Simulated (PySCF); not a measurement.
## Electronic structure of C₃H₈O₄Si (SMILES CO[SiH2]OCC(=O)O) in real space

Input

```
{"job": {"kind": "uv", "xc": "wB97X-D", "basis": "def2-SVPD", "nstates": 8, "ntriplets": 3}, "charge": 0, "multiplicity": 1}
C     -3.239083    -0.490358    -0.212372
O     -1.918581    -0.305315    -0.595296
Si    -0.671559    -0.123872     0.426301
O      0.441630     0.059578    -0.741000
C      1.788120     0.281556    -0.636341
C      2.286626     0.349598     0.784467
O      1.598444     0.207580     1.756570
O      3.596806     0.587894     0.846461
H     -3.833635    -0.676430    -1.107615
H     -3.337193    -1.340351     0.467814
H     -3.624938     0.397335     0.296163
H     -0.872346     1.065406     1.252153
H     -0.508209    -1.338613     1.222394
H      2.052507     1.228181    -1.129744
H      2.341066    -0.521593    -1.145337
H      3.892745     0.628350     1.771454
```

Launched as:

```sh
OMP_NUM_THREADS=1 python probes_run.py task.json out
```

Geometry: GFN2-xTB.

Method: wB97X-D/def2-SVPD, SCF density, gas phase in PySCF.

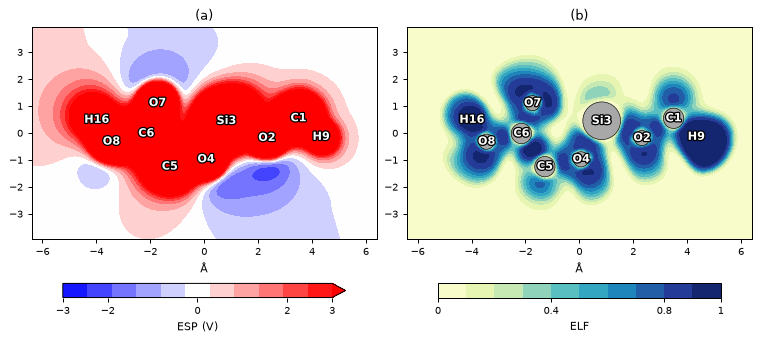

Figure 1. (a) electrostatic potential; (b) electron localisation function on the plane of atoms C5, C6 and O7. Grey discs cover the atomic cores in the ELF map.

**Describe what can be read from this map.**

- The section cuts through C, O, Si and H sites.
- C–O (1.20 Å): the ELF peaks at about 0.85 between the atoms: a multiple bond.
- C–C (1.51 Å): the ELF peaks at about 1 between the atoms; a shared electron pair.
- Si–O (1.62 Å): the ELF peaks at about 0.90 between the atoms (a polar covalent bond).
- O–H (0.97 Å): the ELF climbs to about 1 towards the hydrogen, as it does in any bond to H; an ordinary covalent bond to hydrogen.
- C–O (1.33 Å): the ELF peaks at about 0.90 between the atoms (a shared but strongly polarised pair).
- The ELF also peaks beside O4, O8, O2 and O7, away from the bonds: lone-pair regions.
- In this plane, outside the dense part of the molecule, the potential is most negative (−2.2 V) near O2.

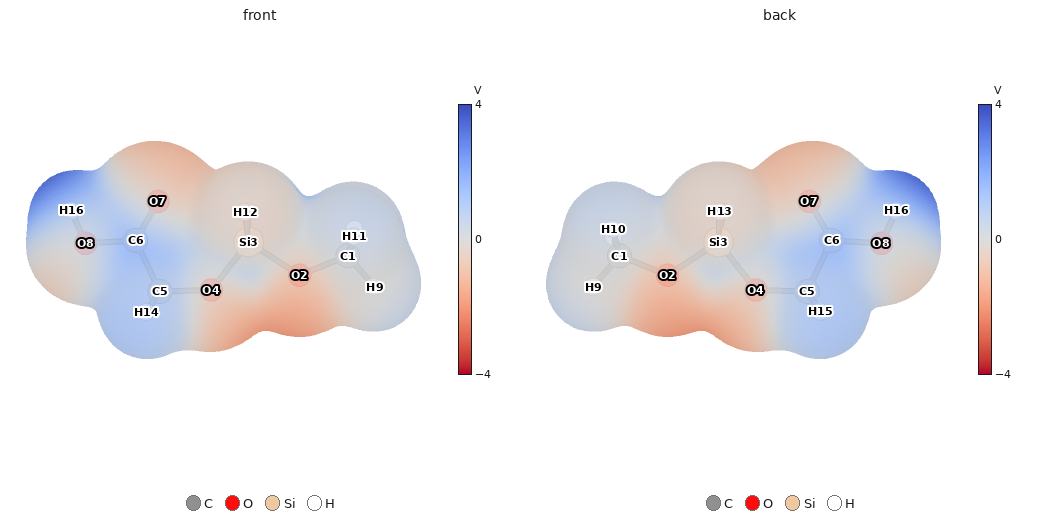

Figure 2. The electrostatic potential painted on the density surface at 0.002 e/bohr³, seen from the front and from behind; red is negative and blue positive.

**Where is the surface potential most negative and most positive?**

The most negative region (about −1.9 V) lies over O2, the most positive (about +3.2 V) over H16. O2 is a likely acceptor of a hydrogen bond.

Time and hardware: the TDDFT wB97X-D/def2-SVPD run behind this (16 atoms in its input) needed 2.8 min of wall time on one thread of Intel Xeon at 2.7 GHz, with a peak memory of 1 GiB. The host was shared with other jobs.
